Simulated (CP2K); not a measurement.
# P2H4 (diphosphine): PM3

Aim: the energy change on altering one bond length of P2H4 (diphosphine) at PM3, from 2 runs. 

Program for the calculation: CP2K 2026.2.

6 further runs of the same task are left out: 5 that didn't finish, 1 set aside as unsound or not needed.

### Step 1. The structure to begin with

P2H4: 6 atoms, total charge 0, spin state singlet. SMILES: `PP`. The shape is that of a PBE0-D4/def2-TZVP optimisation. This is one conformer, not always the lowest.

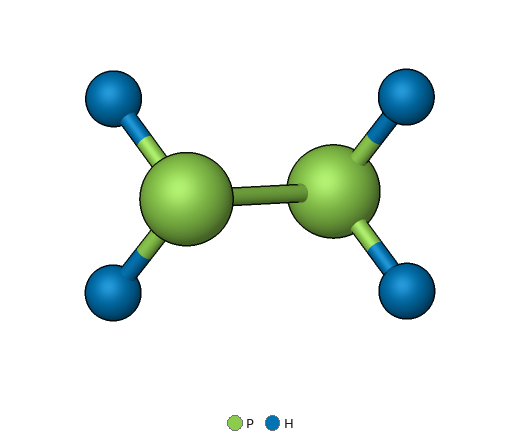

The structure, seen from a chosen angle (phosphorus green, hydrogen blue).

### Step 2. A single-point energy at PM3

molecule.pdb

```
HETATM    1 P    MOL A   1       0.365  -1.049  -0.082  1.00  0.00           P
HETATM    2 P    MOL A   1      -0.365   1.049   0.078  1.00  0.00           P
HETATM    3 H    MOL A   1      -0.497  -1.522   0.945  1.00  0.00           H
HETATM    4 H    MOL A   1      -0.572  -1.393  -1.095  1.00  0.00           H
HETATM    5 H    MOL A   1       0.503   1.525  -0.943  1.00  0.00           H
HETATM    6 H    MOL A   1       0.566   1.390   1.097  1.00  0.00           H
END
```

run.inp

```
&GLOBAL
   PROJECT run
   RUN_TYPE ENERGY
   PRINT_LEVEL MEDIUM
&END GLOBAL

&FORCE_EVAL
   METHOD QS
   &DFT
      CHARGE 0
      MULTIPLICITY 1
      &QS
         METHOD PM3
         EPS_DEFAULT 1.0E-10
         &SE
            &COULOMB
               CUTOFF [angstrom] 50
               RC_RANGE [angstrom] 0
            &END COULOMB
            &EXCHANGE
               CUTOFF [angstrom] 50
               RC_RANGE [angstrom] 0
            &END EXCHANGE
         &END SE
      &END QS
      &POISSON
         PERIODIC NONE
         POISSON_SOLVER ANALYTIC
      &END POISSON
      &SCF
         SCF_GUESS ATOMIC
         EPS_SCF 1.0E-06
         MAX_SCF 80
         ADDED_MOS 4
         &DIAGONALIZATION
            ALGORITHM STANDARD
         &END DIAGONALIZATION
         &MIXING
            METHOD DIRECT_P_MIXING
            ALPHA 0.4
         &END MIXING
      &END SCF
      &PRINT
         &MOMENTS
            PERIODIC F
            REFERENCE COM
            MAX_MOMENT 1
         &END MOMENTS
         &MO ON
            ENERGIES T
            OCCUPATION_NUMBERS T
            NDIGITS 6
            &EACH
               QS_SCF 0
            &END EACH
            ADD_LAST NUMERIC
         &END MO
         &HIRSHFELD OFF
         &END HIRSHFELD
      &END PRINT
   &END DFT
   &SUBSYS
      &CELL
         ABC [angstrom] 17.1 19 18.2
         PERIODIC NONE
      &END CELL
      &TOPOLOGY
         COORD_FILE_NAME molecule.pdb
         COORD_FILE_FORMAT PDB
         CONN_FILE_FORMAT OFF
         &CENTER_COORDINATES
         &END CENTER_COORDINATES
      &END TOPOLOGY
   &END SUBSYS
&END FORCE_EVAL
```

Run with:

```console
$ OMP_NUM_THREADS=1 cp2k.psmp run.inp > run.out
```

The log of the run:

```text
CP2K| version string:                                       CP2K version 2026.2
[...]
 GLOBAL| Method name                                                        CP2K
[...]
 GLOBAL| Run type                                                         ENERGY
[...]
                             - Atoms:                                          6
[...]
                             - Spherical basis functions:                     12
[...]
 Number of electrons:                                                         14
[...]
     1 P_Mix/Diag. 0.40E+00    0.0     0.81151143        -8.5733524221 -8.57E+00
[...]
    15 DIIS/Diag.  0.16E-06    0.0     0.00000027       -11.1582175852 -6.08E-12
  *** SCF run converged in    15 steps ***
  Core-core repulsion energy [eV]:                            400.51988842346276
  Core Hamiltonian energy [eV]:                              -415.38889067849533
  Two-electron integral energy [eV]:                         -577.52307922339412
  Electronic energy [eV]:                                    -704.15043029019239
  Total energy [eV]:                                         -303.63054186672963
  Atomic reference energy [eV]:                               303.80310771575580
  Heat of formation [kcal/mol]:                                 3.97946333091283
[...]
 SE_DIPOLE| Moment [Debye]         -0.00049152       0.00037858      -0.00636202
 SE_DIPOLE| Derivative [a.u.]       0.00000000       0.00000000       0.00000000
 ENERGY| Total FORCE_EVAL ( QS ) energy [hartree]            -11.158217585232183
[...]
```

Wall time 0.24 s (1 thread of Arm Neoverse V1, shared host).

### Step 3. The distorted shape

molecule.pdb

```
HETATM    1 P    MOL A   1       0.506  -0.997   0.070  1.00  0.00           P
HETATM    2 P    MOL A   1      -0.225   1.101   0.230  1.00  0.00           P
HETATM    3 H    MOL A   1      -0.356  -1.470   1.097  1.00  0.00           H
HETATM    4 H    MOL A   1      -0.572  -1.393  -1.095  1.00  0.00           H
HETATM    5 H    MOL A   1       0.643   1.576  -0.791  1.00  0.00           H
HETATM    6 H    MOL A   1       0.707   1.441   1.249  1.00  0.00           H
END
```

molecule.inp

```
&GLOBAL
  PROJECT molecule
  RUN_TYPE ENERGY
  PRINT_LEVEL MEDIUM
&END
&FORCE_EVAL
  METHOD Quickstep
  &DFT
    CHARGE 0
    MULTIPLICITY 1
    &QS
      METHOD PM3
      EPS_DEFAULT 1.0E-10
      &SE
        &COULOMB
          CUTOFF [angstrom] 50
          RC_RANGE [angstrom] 0
        &END
        &EXCHANGE
          CUTOFF [angstrom] 50
          RC_RANGE [angstrom] 0
        &END
      &END
    &END
    &POISSON
      PERIODIC NONE
      POISSON_SOLVER ANALYTIC
    &END
    &SCF
      SCF_GUESS ATOMIC
      EPS_SCF 1.0E-06
      MAX_SCF 80
      ADDED_MOS 4
      &DIAGONALIZATION
        ALGORITHM STANDARD
      &END
      &MIXING
        METHOD DIRECT_P_MIXING
        ALPHA 0.4
      &END
    &END
    &PRINT
      &MOMENTS
        PERIODIC F
        REFERENCE COM
        MAX_MOMENT 1
      &END
      &MO ON
        ENERGIES T
        OCCUPATION_NUMBERS T
        NDIGITS 6
        &EACH
          QS_SCF 0
        &END
        ADD_LAST NUMERIC
      &END
      &HIRSHFELD OFF
      &END
    &END
  &END
  &SUBSYS
    &CELL
      ABC [angstrom] 17.3 19 18.3
      PERIODIC NONE
    &END
    &TOPOLOGY
      COORD_FILE_NAME molecule.pdb
      COORD_FILE_FORMAT PDB
      CONN_FILE_FORMAT OFF
      &CENTER_COORDINATES
      &END
    &END
  &END
&END
```

Run with:

```console
$ OMP_NUM_THREADS=1 cp2k.psmp -i molecule.inp -o molecule.out
```

The log of the run:

```text
CP2K| version string:                                       CP2K version 2026.2
[...]
 GLOBAL| Method name                                                        CP2K
[...]
 GLOBAL| Run type                                                         ENERGY
[...]
                             - Atoms:                                          6
[...]
                             - Spherical basis functions:                     12
[...]
 Number of electrons:                                                         14
[...]
     1 P_Mix/Diag. 0.40E+00    0.0     0.81096946        -8.6067741817 -8.61E+00
[...]
    16 DIIS/Diag.  0.68E-07    0.0     0.00000028       -11.1439724116 -8.82E-12
  *** SCF run converged in    16 steps ***
  Core-core repulsion energy [eV]:                            395.47735234659433
  Core Hamiltonian energy [eV]:                              -415.10975355067745
  Two-electron integral energy [eV]:                         -567.22101954704340
  Electronic energy [eV]:                                    -698.72026332419910
  Total energy [eV]:                                         -303.24291097760482
  Atomic reference energy [eV]:                               303.80310771575580
  Heat of formation [kcal/mol]:                                12.91844469893067
[...]
 SE_DIPOLE| Moment [Debye]          0.04608590      -0.17454817      -0.14702558
 SE_DIPOLE| Derivative [a.u.]       0.00000000       0.00000000       0.00000000
 ENERGY| Total FORCE_EVAL ( QS ) energy [hartree]            -11.143972411551632
[...]
```

Run time: 0.24 s. Hardware: 1 thread of Arm Neoverse V1, shared host.

### Step 4. Summary of results

Level: PM3.

| quantity | value |
| --- | --- |
| first shape: total energy | -11.15822 Eh |
| first shape: dipole moment | 0.01 D |
| first shape: HOMO energy | -8.42 eV |
| first shape: LUMO energy | -1.06 eV |
| first shape: HOMO–LUMO gap | 7.36 eV |
| first shape: heat of formation | 4.0 kcal/mol |
| distorted shape: total energy | -11.14397 Eh |
| distorted shape: dipole moment | 0.23 D |
| distorted shape: HOMO energy | -8.49 eV |
| distorted shape: LUMO energy | -1.12 eV |
| distorted shape: HOMO–LUMO gap | 7.37 eV |
| distorted shape: heat of formation | 12.9 kcal/mol |
| energy change with the P1–H4 bond stretched from 1.422 to 1.636 Å | 0.388 eV |

In words: With the P1–H4 bond stretched from 1.422 to 1.636 Å the energy rises by 0.39 eV (37.4 kJ/mol). The first shape isn't relaxed at this level, so the change isn't measured from a minimum.
